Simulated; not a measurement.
# Hf2CO2 MXene 3 layers, AA: dipole of the cell against applied field, fitted and tested on a withheld row

System: Hf2CO2 MXene 3 layers, AA, 6 O, 6 Hf and 3 C in the cell. Cell as run: a = 3.323, b = 3.323, c = 34.679 Å, angles 90.0, 90.0, 120.0°, 15 atoms. From the study “3-layer Hf2CO2 MXene (AA) in a perpendicular field”.

Method: plane-wave DFT, PBE-D3(BJ), built-in PAW (set soft_1); response to a field along the normal, atoms held; PAW set soft_1. The program's warnings: xc potential rough in thin density. Semilocal functionals give gaps that are too small, and excitons are not included. Spin-orbit coupling is left out, which matters for the bands of elements this heavy.

Results; the value marked ? is withheld:

```tsv
applied field (V/Å)	dipole of the cell (e·Å)
-0.1	-0.0848
0	0.0000
0.1	?
0.2	0.1696
0.3	0.2544
```

Q: Fit the rows given and predict the dipole of the cell at applied field = 0.1 V/Å.

**Law.** In a weak field the induced dipole is proportional to the field, so the points should lie on a straight line whose intercept is the permanent dipole. In symbols, p = c0 + c1 F, with dipole of the cell in e·Å.

**Fit.** Least squares on 4 rows: the means are 0.1 for F and 0.0848 for the value; the sums about the means are Sxx = 0.1 and Sxy = 0.0848. So c1 = Sxy/Sxx = 0.848 and c0 = 0.0848 − c1 × 0.1 = 0.

```tsv
applied field (V/Å)	computed	fit	computed − fit
-0.1	-0.0848	-0.08480	0.00000
0	0.0000	0.00000	0.00000
0.2	0.1696	0.16960	0.00000
0.3	0.2544	0.25440	0.00000
```

The slope, 0.848 e Å²/V, is the response of the cell; times 14.40 eV Å it is a polarisability volume α of 12.2 Å³. Over the cell's area of 9.564 Å², 4πα/A = 16 Å, which in a slab model is d (1 − 1/ε).

**Prediction.** At applied field = 0.1 V/Å the law predicts 0.08480 e·Å. The computed value is 0.0848 e·Å, within one unit of its last digit of the prediction. The row lies between fitted rows, so this is an interpolation. The miss is of the size of the rounding of the printed values.

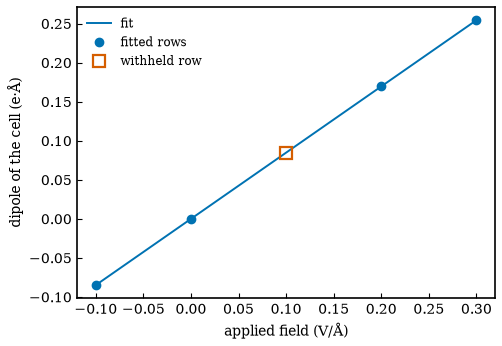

The rows, the fitted law and the withheld row.

Wall times in the study that this comes from, which may hold more runs than are used here (PBE-D3(BJ), Hf2CO2, 15 atoms, k-mesh 18×18×1, cutoff 420 eV), all on 4 threads of Intel Xeon Platinum 8488C (Sapphire Rapids), shared host:

| run | runs | wall time |
| --- | --- | --- |
| SCF, bands and DOS | 1 | 87 s |
| SCF and bands | 4 | 83 to 84 s each |

[Logs are printed without paths, hosts, clocks, repeated set-up lines and the standing remarks that a program may print on its own settings, such as how far it seeks lower states.]

[Hosts, paths, dates, database ids (printed as entryN), source tags and the programs' standing remarks are cut or masked in the printed files.]

[Maps of the electrostatic potential energy from the program leave out the sawtooth potential of an applied field or a dipole correction, so their vacuum need not be flat; planar profiles and work functions include it.]
